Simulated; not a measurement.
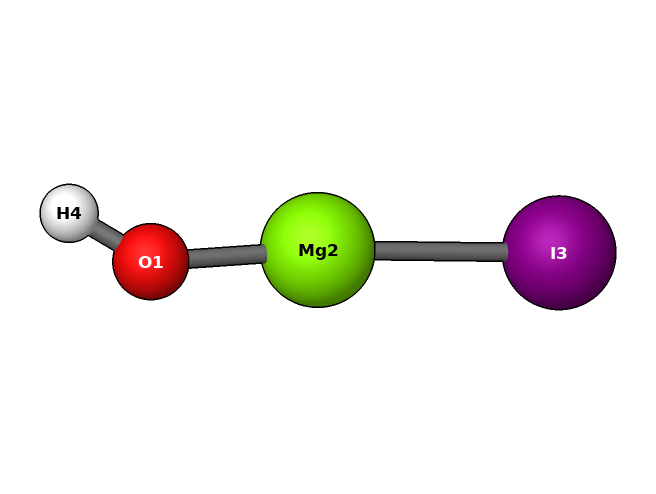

The questions are on Mulliken charges. The geometry was computed by an optimisation with PBE-D4/def2-SVP. No frequency run is at hand to confirm it as a minimum. Method: RKS PBE-D4/def2-SVP, core potentials on I.

Give the Mulliken charges atom by atom.

| atom | value (e) |
| --- | --- |
| O1 | −0.51 |
| Mg2 | 0.53 |
| I3 | −0.21 |
| H4 | 0.19 |

Mulliken values depend strongly on the basis set and can even reverse the polarity of a bond.

Timing: a run of the calculation behind this (4 atoms in its input) took 11 s of wall time on 2 threads of Intel Xeon Platinum 8259CL. The host was shared with other jobs. The program was a development build.
